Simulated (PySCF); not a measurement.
**Run report: Si3NH9O3 (charge −1), geometry relaxation**

Si3NH9O3, charge −1, multiplicity 2, computed with PBE0-D3(BJ)/def2-SVP geometry optimisation, gas phase (PySCF 2.14.0).

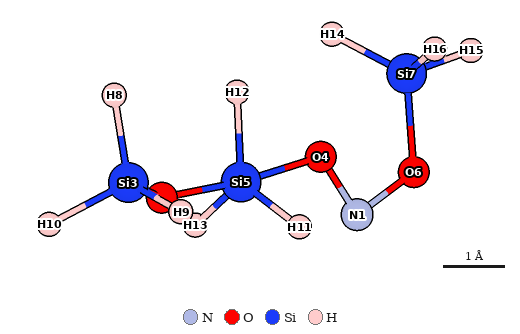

*The input geometry (ball-and-stick view, seen at a tilt; atoms are numbered from 1 in the order of the input).*

Bond lengths as drawn: H–Si 1.45 to 1.49 Å, N–O 1.35 to 1.40 Å and O–Si 1.55 to 1.83 Å.

Key numbers

```tsv
quantity	value
outcome	converged
total energy	−1153.196773 hartree
⟨S²⟩	0.754
point group	C1
hardware	1 CPU thread, shared host
wall time	6.2 min
peak memory	0.81 GiB
```

Input file
```
{"job": {"xc": "PBE0", "basis": "def2-SVP", "d3": "d3bj", "grid": 2, "kind": "geom", "shake": 0.01}, "charge": -1, "multiplicity": 2}
N     -1.965594     0.337197    -1.523128
O      1.382366    -1.868957     0.423883
Si     2.868145    -2.101250     0.807049
O     -1.109448     0.518346    -0.500984
Si     0.165666    -0.729139    -0.099349
O     -2.767007     1.489783    -1.512709
Si    -2.286072     2.467586    -0.254361
H      3.326045    -1.332526     2.003763
H      3.840319    -1.747234    -0.237261
H      3.034381    -3.537546     1.123287
H      0.824740    -0.473529    -1.367979
H      0.431878     0.190696     1.041680
H     -0.866851    -1.778968    -0.025246
H     -2.599330     1.953449     1.085293
H     -3.308351     3.502210    -0.543630
H     -0.982339     3.098565    -0.398163
```

The first line tells a small driver script what to run in PySCF; the rest is the geometry in Å.

Launched with:
```bash
OMP_NUM_THREADS=1 python <driver script> task.json out
```

What the program printed
```
step   0  E = -1153.18123013  max force = 0.035807
step   1  E = -1153.19561779  max force = 0.009534
step   2  E = -1153.19592034  max force = 0.006037
step   3  E = -1153.19631288  max force = 0.002742
step   4  E = -1153.19635799  max force = 0.004187
step   5  E = -1153.19637816  max force = 0.004109
step   6  E = -1153.19657731  max force = 0.001777
step   7  E = -1153.19664135  max force = 0.001252
step   8  E = -1153.19669444  max force = 0.001180
step   9  E = -1153.19673205  max force = 0.001018
step  10  E = -1153.19674751  max force = 0.001002
step  11  E = -1153.19676638  max force = 0.000570
step  12  E = -1153.19677063  max force = 0.000478
step  13  E = -1153.19677252  max force = 0.000237
optimisation converged
```

Trajectory as extended XYZ (Å, eV, eV/Å), 14 frames, from step=0 to step=13
```
16
Properties=species:S:1:pos:R:3:forces:R:3 step=0 energy=-31379.65960
N    -1.9656    0.3372   -1.5231    0.1675   0.1820   0.2521
O     1.3824   -1.8690    0.4239   -1.8057  -0.0813  -0.4408
Si    2.8681   -2.1012    0.8071    1.6080  -0.3745   0.8521
O    -1.1095    0.5183   -0.5010   -1.8412   1.0852  -1.0540
Si    0.1657   -0.7291   -0.0993    0.1603  -0.3588   0.7806
O    -2.7670    1.4898   -1.5127    0.4670  -1.5686  -0.7350
Si   -2.2861    2.4676   -0.2544   -0.1736   0.1476   0.3737
H     3.3260   -1.3325    2.0038    0.1404   0.1194   0.3050
H     3.8403   -1.7472   -0.2373    0.5480   0.0934  -0.5571
H     3.0344   -3.5375    1.1233    0.3748  -0.4713   0.1501
H     0.8247   -0.4735   -1.3680    0.4088   0.1964  -0.9522
H     0.4319    0.1907    1.0417    0.0423   0.2315   0.2689
H    -0.8669   -1.7790   -0.0253   -0.4896  -0.2596  -0.0461
H    -2.5993    1.9534    1.0853    0.0082   0.0172   0.5366
H    -3.3083    3.5022   -0.5436   -0.2265   0.5943   0.1528
H    -0.9823    3.0986   -0.3982    0.6112   0.4471   0.1133
16
Properties=species:S:1:pos:R:3:forces:R:3 step=1 energy=-31380.05111
N    -2.0139    0.3454   -1.5757   -0.0334   0.2534   0.1101
O     1.4198   -1.9129    0.4500   -0.4903   0.1066  -0.1492
Si    2.9504   -2.1738    0.8456    0.2811  -0.0046   0.1203
O    -1.2206    0.5980   -0.5430    0.1958  -0.2628   0.0393
Si    0.1595   -0.7364   -0.0780    0.2584  -0.1327   0.2533
O    -2.8186    1.4634   -1.5984   -0.1699   0.0741  -0.1237
Si   -2.3376    2.4850   -0.2933    0.0459  -0.3681  -0.1512
H     3.4174   -1.4085    2.0615   -0.0138   0.0008   0.0089
H     3.9444   -1.8235   -0.2319    0.0249   0.0053  -0.0600
H     3.2116   -3.6234    1.1689   -0.0287   0.0130  -0.0099
H     0.8081   -0.4538   -1.3897    0.0160   0.0550  -0.1488
H     0.4022    0.1974    1.0678   -0.0566   0.0504   0.0032
H    -0.9274   -1.7555   -0.0282   -0.0530  -0.0040   0.0004
H    -2.6402    2.0253    1.0948   -0.0053   0.0669   0.0834
H    -3.3445    3.5844   -0.5360   -0.0377   0.0321  -0.0230
H    -1.0219    3.1777   -0.3917    0.0667   0.1145   0.0470
16
Properties=species:S:1:pos:R:3:forces:R:3 step=2 energy=-31380.05935
N    -1.9916    0.3594   -1.5713    0.0683  -0.1918  -0.1017
O     1.4189   -1.9259    0.4546   -0.3104   0.1150  -0.0800
Si    2.9552   -2.1868    0.8458    0.2000   0.0107   0.0419
O    -1.1975    0.5931   -0.5327   -0.3002   0.2183  -0.1358
Si    0.1749   -0.7427   -0.0668    0.1705  -0.1026   0.0822
O    -2.8143    1.4638   -1.6067    0.1934   0.0050   0.1951
Si   -2.3450    2.4840   -0.2999   -0.0363  -0.0569  -0.0332
H     3.4275   -1.4198    2.0589   -0.0166  -0.0005  -0.0110
H     3.9440   -1.8450   -0.2438   -0.0159  -0.0001  -0.0021
H     3.2071   -3.6366    1.1704   -0.0169   0.0079  -0.0036
H     0.8119   -0.4481   -1.3905    0.0174  -0.0085  -0.0107
H     0.3974    0.2074    1.0718    0.0233  -0.0264   0.0154
H    -0.9226   -1.7539   -0.0198   -0.0203   0.0084   0.0051
H    -2.6564    2.0520    1.0987    0.0320   0.0087   0.0060
H    -3.3732    3.5632   -0.5623   -0.0056   0.0316   0.0113
H    -1.0478    3.2246   -0.3840    0.0171  -0.0187   0.0214
16
Properties=species:S:1:pos:R:3:forces:R:3 step=3 energy=-31380.07003
N    -2.0000    0.3584   -1.6174   -0.0645  -0.0157  -0.1318
O     1.3861   -1.9094    0.4619   -0.1100   0.0233  -0.0146
Si    2.9304   -2.1462    0.8561    0.0845   0.0271  -0.0279
O    -1.2118    0.5891   -0.5756   -0.0198   0.0222   0.0467
Si    0.1542   -0.7396   -0.0802    0.1384  -0.0597   0.0010
O    -2.8026    1.4749   -1.6234   -0.0797  -0.0791  -0.1295
Si   -2.2926    2.4270   -0.2834    0.1379   0.1007   0.1410
H     3.3976   -1.3428    2.0467   -0.0139  -0.0007  -0.0203
H     3.9101   -1.8285   -0.2517   -0.0386  -0.0031   0.0374
H     3.1872   -3.5852    1.2173   -0.0037   0.0015   0.0024
H     0.7913   -0.4648   -1.4147   -0.0149  -0.0278   0.0751
H     0.3679    0.2328    1.0423    0.0298  -0.0307   0.0079
H    -0.9559   -1.7393   -0.0217    0.0192   0.0075   0.0066
H    -2.6078    1.9717    1.1092   -0.0062   0.0147  -0.0073
H    -3.2901    3.5479   -0.5026   -0.0108   0.0067   0.0015
H    -0.9754    3.1427   -0.3404   -0.0476   0.0131   0.0118
16
Properties=species:S:1:pos:R:3:forces:R:3 step=4 energy=-31380.07125
N    -2.0012    0.3651   -1.6494   -0.0993   0.1002   0.0114
O     1.3671   -1.9205    0.4633    0.0238  -0.1188   0.0340
Si    2.9167   -2.1266    0.8635   -0.0162   0.0378  -0.0416
O    -1.2246    0.5721   -0.5919    0.1381   0.0152   0.0487
Si    0.1395   -0.7606   -0.0848    0.0903  -0.0116  -0.0052
O    -2.8016    1.4830   -1.6250   -0.0680  -0.0516  -0.2153
Si   -2.2577    2.4222   -0.2834   -0.0167  -0.0021   0.1722
H     3.3624   -1.3014    2.0455   -0.0003   0.0030  -0.0018
H     3.8884   -1.7994   -0.2456   -0.0125  -0.0031   0.0180
H     3.1967   -3.5571    1.2381    0.0013  -0.0012   0.0043
H     0.7933   -0.4855   -1.4092   -0.0297   0.0095   0.0293
H     0.3498    0.1962    1.0513   -0.0344   0.0337  -0.0203
H    -0.9730   -1.7579   -0.0420    0.0180  -0.0001   0.0052
H    -2.5341    1.9588    1.1151   -0.0099   0.0396   0.0003
H    -3.2754    3.5346   -0.4635    0.0117   0.0019  -0.0131
H    -0.9575    3.1658   -0.3597    0.0036  -0.0525  -0.0259
16
Properties=species:S:1:pos:R:3:forces:R:3 step=5 energy=-31380.07180
N    -1.9874    0.3826   -1.6850    0.0120   0.1698   0.0617
O     1.3511   -1.9284    0.4822    0.1269  -0.2113   0.0841
Si    2.9088   -2.1188    0.8649   -0.0886   0.0445  -0.0312
O    -1.2022    0.5811   -0.6280   -0.0149  -0.0103   0.0917
Si    0.1449   -0.7664   -0.0881   -0.0040   0.0203  -0.0004
O    -2.7684    1.5145   -1.6621   -0.0614  -0.0980  -0.0393
Si   -2.2631    2.4034   -0.2637    0.0711   0.0727  -0.0791
H     3.3698   -1.2390    1.9987    0.0156   0.0072   0.0211
H     3.8563   -1.8386   -0.2731    0.0268  -0.0026  -0.0195
H     3.1946   -3.5311    1.2982    0.0021  -0.0022   0.0033
H     0.7957   -0.5431   -1.4191   -0.0267   0.0476  -0.0424
H     0.3819    0.2136    1.0222   -0.0664   0.0672  -0.0324
H    -0.9836   -1.7419   -0.0092   -0.0113  -0.0027   0.0008
H    -2.6305    1.9349    1.1116    0.0152  -0.0800  -0.0249
H    -3.2355    3.5526   -0.4742   -0.0017  -0.0265   0.0042
H    -0.9438    3.1131   -0.2530    0.0053   0.0044   0.0024
16
Properties=species:S:1:pos:R:3:forces:R:3 step=6 energy=-31380.07722
N    -1.9851    0.3900   -1.6882    0.0091   0.0000  -0.0236
O     1.3453   -1.9338    0.4854    0.0271  -0.0797   0.0533
Si    2.9029   -2.1177    0.8686   -0.0145   0.0404  -0.0060
O    -1.2082    0.5842   -0.6229   -0.0914   0.0202  -0.0350
Si    0.1407   -0.7633   -0.0832   -0.0042   0.0095  -0.0060
O    -2.7769    1.5123   -1.6650    0.0111  -0.0487  -0.0030
Si   -2.2495    2.3969   -0.2719    0.0563   0.0327   0.0535
H     3.3605   -1.2385    2.0051    0.0088   0.0020   0.0113
H     3.8514   -1.8321   -0.2677    0.0187  -0.0016  -0.0166
H     3.1945   -3.5295    1.2998   -0.0027   0.0000   0.0009
H     0.7883   -0.5195   -1.4122    0.0112   0.0047  -0.0229
H     0.3515    0.2317    1.0194    0.0190  -0.0225   0.0102
H    -0.9819   -1.7460   -0.0131   -0.0246   0.0188  -0.0046
H    -2.5828    1.9059    1.1039   -0.0237  -0.0040   0.0054
H    -3.2316    3.5421   -0.4511   -0.0053  -0.0101  -0.0096
H    -0.9305    3.1061   -0.2846    0.0051   0.0383  -0.0072
16
Properties=species:S:1:pos:R:3:forces:R:3 step=7 energy=-31380.07897
N    -1.9767    0.3952   -1.6991   -0.0010   0.0088   0.0011
O     1.3387   -1.9469    0.4919   -0.0269  -0.0644   0.0170
Si    2.8993   -2.1118    0.8726    0.0076   0.0291  -0.0094
O    -1.2078    0.5801   -0.6266   -0.0331   0.0462  -0.0018
Si    0.1356   -0.7755   -0.0832    0.0134   0.0417  -0.0167
O    -2.7678    1.5164   -1.6689    0.0014  -0.0170  -0.0242
Si   -2.2389    2.3968   -0.2711    0.0037  -0.0069   0.0241
H     3.3535   -1.2189    2.0008    0.0001  -0.0005  -0.0022
H     3.8438   -1.8309   -0.2698    0.0012   0.0001   0.0001
H     3.2025   -3.5172    1.3163    0.0002  -0.0006   0.0022
H     0.7858   -0.5270   -1.4116    0.0116  -0.0196   0.0040
H     0.3488    0.2156    1.0225    0.0021  -0.0107   0.0057
H    -0.9995   -1.7448   -0.0216    0.0222  -0.0132   0.0081
H    -2.5739    1.9035    1.1041   -0.0067   0.0035   0.0000
H    -3.2289    3.5352   -0.4505    0.0009   0.0046  -0.0003
H    -0.9256    3.1190   -0.2835    0.0034  -0.0010  -0.0077
16
Properties=species:S:1:pos:R:3:forces:R:3 step=8 energy=-31380.08041
N    -1.9599    0.4102   -1.7235   -0.0018  -0.0047  -0.0013
O     1.3204   -1.9640    0.5063   -0.0065  -0.0607   0.0220
Si    2.8872   -2.1012    0.8770    0.0107   0.0183  -0.0103
O    -1.2031    0.5831   -0.6394    0.0267   0.0115   0.0245
Si    0.1297   -0.7857   -0.0803   -0.0028   0.0272  -0.0220
O    -2.7489    1.5306   -1.6874    0.0036   0.0079  -0.0079
Si   -2.2243    2.3888   -0.2699   -0.0303  -0.0081  -0.0044
H     3.3406   -1.1774    1.9803   -0.0012  -0.0003  -0.0044
H     3.8182   -1.8365   -0.2806   -0.0034   0.0008   0.0055
H     3.2086   -3.4926    1.3500    0.0022  -0.0008   0.0022
H     0.7888   -0.5544   -1.4078   -0.0063   0.0038   0.0080
H     0.3441    0.2057    1.0244   -0.0051   0.0070  -0.0068
H    -1.0117   -1.7470   -0.0168    0.0061   0.0008  -0.0003
H    -2.5764    1.8833    1.0972    0.0027   0.0038  -0.0033
H    -3.2122    3.5306   -0.4449    0.0039   0.0082   0.0038
H    -0.9124    3.1153   -0.2621    0.0016  -0.0148  -0.0054
16
Properties=species:S:1:pos:R:3:forces:R:3 step=9 energy=-31380.08143
N    -1.9325    0.4262   -1.7484    0.0278  -0.0310   0.0069
O     1.2987   -1.9900    0.5284   -0.0313  -0.0277   0.0041
Si    2.8734   -2.0915    0.8811    0.0257   0.0102  -0.0039
O    -1.1918    0.5871   -0.6493    0.0071  -0.0068   0.0078
Si    0.1239   -0.8001   -0.0722   -0.0126   0.0338  -0.0174
O    -2.7185    1.5470   -1.7144    0.0127   0.0384   0.0521
Si   -2.2128    2.3812   -0.2711   -0.0352  -0.0072  -0.0523
H     3.3269   -1.1273    1.9488   -0.0018  -0.0001  -0.0008
H     3.7837   -1.8474   -0.2969   -0.0029  -0.0005   0.0027
H     3.2225   -3.4629    1.3914   -0.0009   0.0002   0.0004
H     0.7897   -0.5824   -1.3979   -0.0011   0.0018   0.0011
H     0.3431    0.1970    1.0259   -0.0028   0.0070  -0.0014
H    -1.0307   -1.7443   -0.0081    0.0042  -0.0063   0.0004
H    -2.5979    1.8612    1.0819    0.0074  -0.0032  -0.0035
H    -3.1904    3.5326   -0.4487    0.0038  -0.0005   0.0021
H    -0.8986    3.1023   -0.2282   -0.0001  -0.0082   0.0018
16
Properties=species:S:1:pos:R:3:forces:R:3 step=10 energy=-31380.08185
N    -1.9214    0.4261   -1.7479    0.0259  -0.0220   0.0132
O     1.2940   -1.9996    0.5342   -0.0285  -0.0063   0.0023
Si    2.8711   -2.0915    0.8807    0.0243   0.0068  -0.0024
O    -1.1879    0.5873   -0.6443    0.0040  -0.0185  -0.0005
Si    0.1235   -0.8035   -0.0665   -0.0139   0.0232  -0.0132
O    -2.7079    1.5471   -1.7203    0.0101   0.0376   0.0497
Si   -2.2145    2.3845   -0.2755   -0.0300  -0.0098  -0.0515
H     3.3241   -1.1203    1.9422   -0.0013   0.0002  -0.0001
H     3.7752   -1.8479   -0.3022   -0.0023  -0.0003   0.0017
H     3.2291   -3.4589    1.3955   -0.0013   0.0005   0.0000
H     0.7923   -0.5851   -1.3905    0.0021   0.0018   0.0004
H     0.3420    0.1924    1.0329    0.0051  -0.0002   0.0024
H    -1.0313   -1.7474   -0.0051   -0.0048   0.0009  -0.0022
H    -2.6092    1.8651    1.0748    0.0075  -0.0034  -0.0028
H    -3.1903    3.5359   -0.4615    0.0030  -0.0025   0.0008
H    -0.9002    3.1046   -0.2240    0.0001  -0.0081   0.0022
16
Properties=species:S:1:pos:R:3:forces:R:3 step=11 energy=-31380.08237
N    -1.9025    0.4207   -1.7394    0.0125  -0.0263  -0.0071
O     1.2859   -2.0165    0.5433   -0.0113   0.0066   0.0017
Si    2.8676   -2.0881    0.8783    0.0013  -0.0002  -0.0030
O    -1.1833    0.5844   -0.6280   -0.0093  -0.0210  -0.0227
Si    0.1205   -0.8109   -0.0539    0.0022   0.0070   0.0003
O    -2.6890    1.5438   -1.7291    0.0133   0.0101   0.0293
Si   -2.2183    2.3912   -0.2876    0.0010   0.0123   0.0038
H     3.3166   -1.1080    1.9332    0.0003   0.0011   0.0011
H     3.7598   -1.8382   -0.3119   -0.0001   0.0005  -0.0006
H     3.2449   -3.4495    1.3952   -0.0006   0.0005  -0.0001
H     0.7980   -0.5858   -1.3725    0.0002   0.0039  -0.0024
H     0.3410    0.1753    1.0542   -0.0010   0.0014   0.0004
H    -1.0365   -1.7530   -0.0038   -0.0021   0.0011   0.0001
H    -2.6288    1.8759    1.0589   -0.0027   0.0028   0.0018
H    -3.1868    3.5448   -0.4918   -0.0015  -0.0040  -0.0028
H    -0.9003    3.1027   -0.2225   -0.0023   0.0042   0.0001
16
Properties=species:S:1:pos:R:3:forces:R:3 step=12 energy=-31380.08248
N    -1.9034    0.4138   -1.7336   -0.0039   0.0153   0.0110
O     1.2875   -2.0173    0.5419    0.0013   0.0062   0.0062
Si    2.8693   -2.0880    0.8773   -0.0034   0.0012  -0.0032
O    -1.1849    0.5794   -0.6231    0.0064  -0.0246  -0.0046
Si    0.1210   -0.8118   -0.0526   -0.0048   0.0078  -0.0037
O    -2.6884    1.5389   -1.7252   -0.0045  -0.0012  -0.0075
Si   -2.2204    2.3947   -0.2895    0.0009   0.0033   0.0005
H     3.3161   -1.1114    1.9365    0.0011   0.0006   0.0009
H     3.7615   -1.8317   -0.3114    0.0010   0.0004  -0.0009
H     3.2484   -3.4509    1.3889   -0.0002   0.0004  -0.0001
H     0.7993   -0.5803   -1.3698    0.0047  -0.0014   0.0000
H     0.3378    0.1728    1.0579    0.0049  -0.0051   0.0035
H    -1.0328   -1.7582   -0.0060   -0.0042   0.0024  -0.0005
H    -2.6313    1.8864    1.0595    0.0007  -0.0016   0.0000
H    -3.1889    3.5465   -0.5014   -0.0006  -0.0022  -0.0006
H    -0.9022    3.1056   -0.2270    0.0007  -0.0016  -0.0012
16
Properties=species:S:1:pos:R:3:forces:R:3 step=13 energy=-31380.08253
N    -1.9078    0.4117   -1.7324   -0.0045   0.0086   0.0056
O     1.2885   -2.0162    0.5408    0.0023  -0.0017   0.0067
Si    2.8700   -2.0853    0.8773   -0.0025   0.0011  -0.0029
O    -1.1879    0.5758   -0.6227    0.0051  -0.0122  -0.0013
Si    0.1199   -0.8130   -0.0534   -0.0045   0.0089  -0.0046
O    -2.6910    1.5381   -1.7234    0.0005  -0.0025  -0.0044
Si   -2.2192    2.3946   -0.2894   -0.0005   0.0012   0.0025
H     3.3148   -1.1101    1.9386    0.0007   0.0003   0.0001
H     3.7629   -1.8259   -0.3103    0.0005   0.0005  -0.0003
H     3.2504   -3.4487    1.3868    0.0004   0.0002   0.0001
H     0.7995   -0.5791   -1.3697    0.0021  -0.0004   0.0001
H     0.3350    0.1698    1.0591    0.0004  -0.0008   0.0006
H    -1.0327   -1.7611   -0.0088   -0.0006  -0.0001   0.0000
H    -2.6280    1.8880    1.0609    0.0003  -0.0004  -0.0005
H    -3.1864    3.5475   -0.5007    0.0001  -0.0012  -0.0001
H    -0.8994    3.1028   -0.2303    0.0003  -0.0016  -0.0017
```

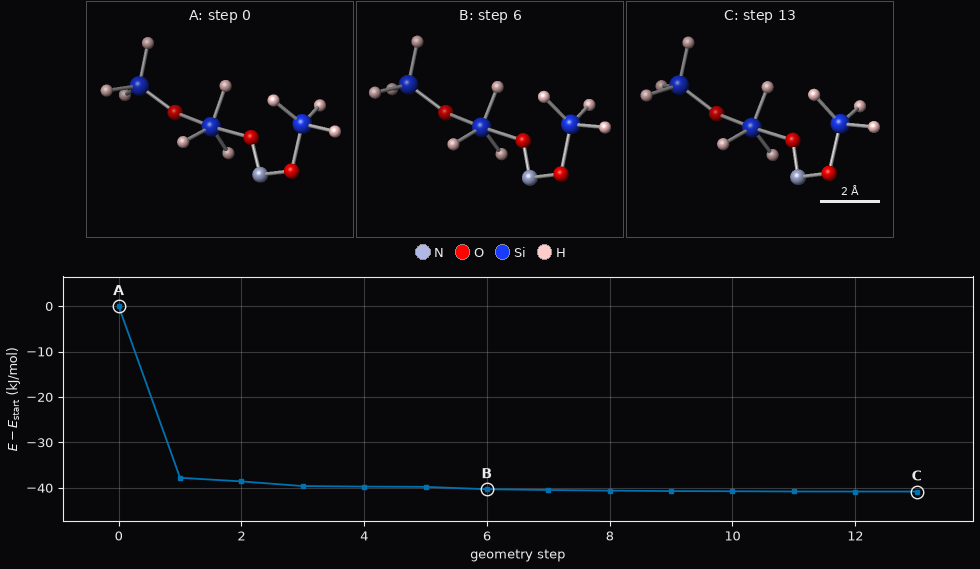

*Frames of the relaxation (ball-and-stick view, seen at a tilt) above the curves, on which the letters mark them (steps are counted from 0).*

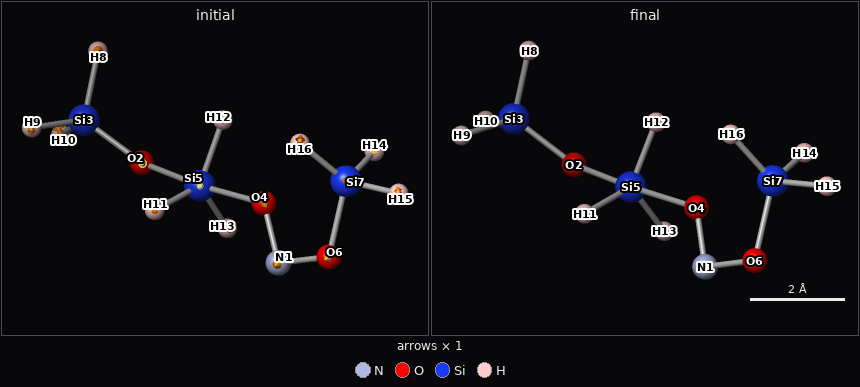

*Before (left) and after (right) the relaxation, at one scale (ball-and-stick view, seen at a tilt). The orange arrows give the displacements, at true length.*

Over 13 geometry steps the energy falls by 40.8 kJ/mol. Largest force component: 1.8 eV/Å at the start, 0.012 eV/Å at the end. The atom that moves furthest after the best rigid fit is H10 (0.32 Å). Largest moves by element: H 0.32 Å, N 0.20 Å, O 0.19 Å, Si 0.10 Å. Among the contacts that change: O4–Si5 1.829 → 1.991 Å, O6–Si7 1.665 → 1.736 Å, O2–Si3 1.552 → 1.618 Å, Si5–H11 1.452 → 1.500 Å. Among the angles that change: Si3–O2–Si5 147.0° → 137.7°, O6–Si7–H14 115.0° → 120.2°, H15–Si7–H16 107.2° → 102.0°. (Atoms are counted from 1 in the order of the input.)

Hardware: one thread of Arm Neoverse V1. The machine was shared with other jobs.
